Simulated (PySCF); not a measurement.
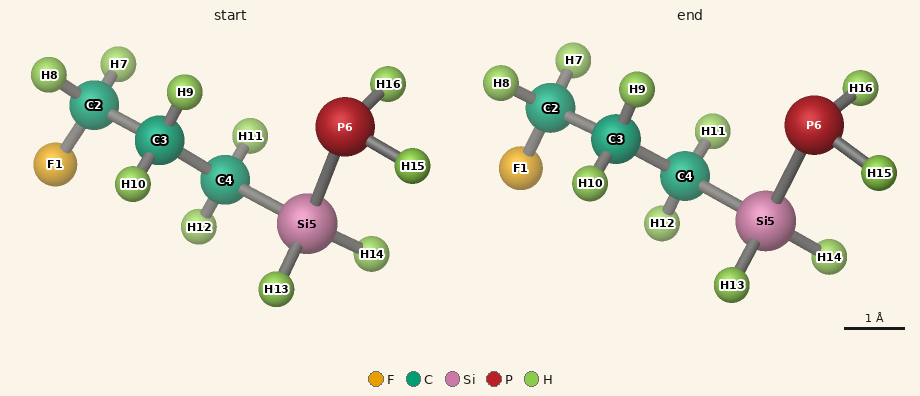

The structure of C3H10FPSi before (left) and after (right) a relaxation, at one scale.

Style: ball-and-stick. Shown at a tilt.

The start comes from GFN2-xTB.

Theory: PBE0-D3(BJ)/def2-SVP geometry optimisation, gas phase in PySCF 2.14.0, density-fitted response routines. 

**Summarise the run.**

H16 moves most after the best rigid fit: 0.24 Å. By element the largest moves are H 0.24 Å, F 0.17 Å, P 0.15 Å, C 0.08 Å, Si 0.06 Å. Some distances before and after: P6–H15 1.381 → 1.429 Å, Si5–H13 1.467 → 1.497 Å, Si5–P6 2.245 → 2.272 Å, C4–Si5 1.905 → 1.885 Å. Bond angles that change, for instance: C3–C4–Si5 112.2° → 114.6°, C4–Si5–P6 106.6° → 108.8°, H9–C3–H10 108.1° → 106.1°. Over 7 geometry steps the energy falls by 2.69 kcal/mol. The largest force component goes from 1 to 0.0097 eV/Å. The forces were under the threshold at step 3 (counted from 0), but the run went on from there.

Cost: the PBE0-D3(BJ)/def2-SVP geometry optimisation behind this (16 atoms in its input) took 55 s of wall time on one thread (processor not recorded).
